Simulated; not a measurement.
**C2H4CuN (Cu(CNMe)H): density, localisation and related maps**

The calculation's input:

```
crystal:
  periodic: [false, false, false]
  atoms:
    - {symbol: Cu, position_ang: [-0.009439, 0.013472, -2.773575]}
    - {symbol: C, position_ang: [-0.005511, 0.005616, -0.916369]}
    - {symbol: N, position_ang: [0.002840, -0.004534, 0.249872]}
    - {symbol: C, position_ang: [0.005055, -0.007526, 1.655185]}
    - {symbol: H, position_ang: [0.289394, 0.985589, 2.032423]}
    - {symbol: H, position_ang: [0.724450, -0.750843, 2.028496]}
    - {symbol: H, position_ang: [-0.996932, -0.259660, 2.031859]}
    - {symbol: H, position_ang: [-0.009857, 0.017876, -4.307891]}
basis:
  gaussian: {orbitals: def2-TZVP, initial_orbitals: start.molden}
hamiltonian: {xc: pbe0, dispersion: d4}
scf: {omitted_lower_state_checks: [starts]}
output: {orbitals: {seedname: orbitals}}
```

Command:

```sh
dft run in.yaml --threads 4 --pin off --events-out ev --progress --plain --max-ram 3916MiB
```

Geometry: PBE0-D4/def2-SVP.

All numbers below come from an electronic-structure code, RKS PBE0-D4/def2-TZVP.

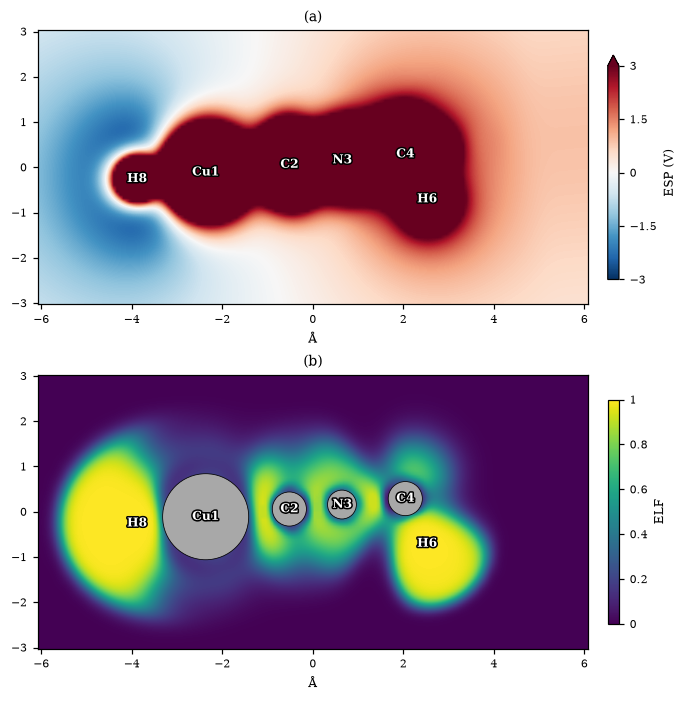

Figure 1. (a) electrostatic potential; (b) electron localisation function on the plane of atoms N3, C4 and H6. Grey discs cover the atomic cores in the ELF map.

Read the bonding off the picture.

Answer. The plane passes through Cu, C, N and H nuclei. C–N (1.17 Å): the ELF peaks at about 0.85 between the atoms (a short, multiple covalent bond). C–Cu (1.86 Å): the ELF peaks at about 0.90 in the valence shell of C, 0.5 Å from its nucleus, and is about 0.25 at the midpoint. C–H (1.10 Å): the ELF climbs to about 1 towards the hydrogen, as it does in any bond to H: a covalent bond by its length. Cu–H (1.53 Å): the ELF climbs to about 1 towards the hydrogen. In this plane, outside the dense part of the molecule, the potential is most negative (−2.3 V) near H8.

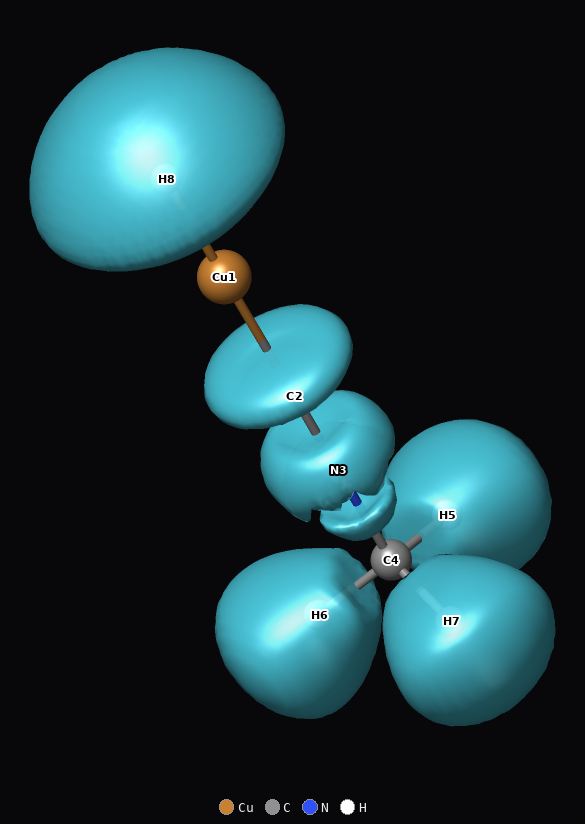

Figure 2. Isosurface of the electron localisation function at 0.8 (cyan), seen at an oblique angle. Only the valence region is drawn (cores and ρ < 0.01 e/Å³ removed).

Describe the localisation domains.

Answer. The ELF exceeds this value in two regions between bonded C–N atoms (shared pairs), four regions around hydrogen nuclei and one lobe of the valence shell of C pointing towards Cu (polar bonds).

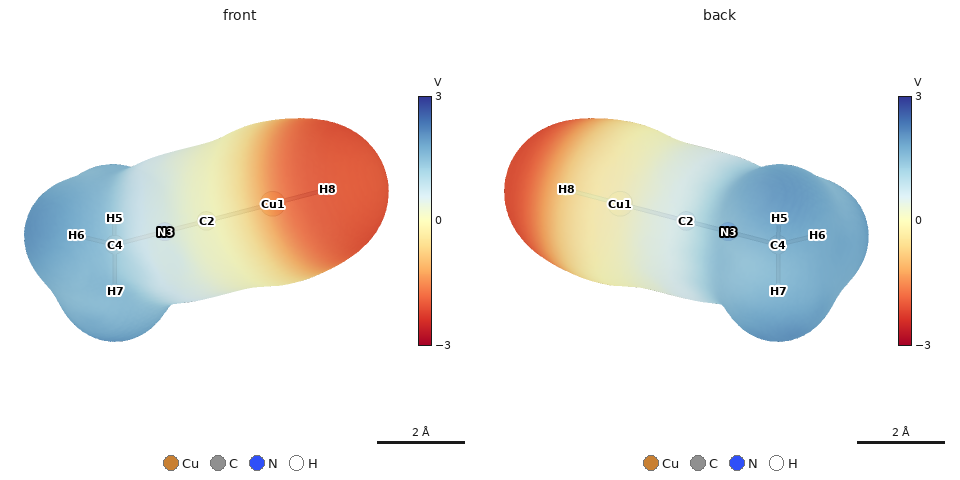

Figure 3. The electrostatic potential painted on the density surface at 0.002 e/bohr³, seen from the front and from behind; red is negative and blue positive.

Where is the surface potential most negative and most positive?

Answer. The most negative region (about −2.0 V) lies over H8, the most positive (about +2.0 V) over H5, H6 and H7.

Cost: the PBE0-D4/def2-TZVP single point behind this (8 atoms in its input) took 2 s of wall time on 4 threads of Arm Neoverse V1. The host was shared, and the program was a development build.
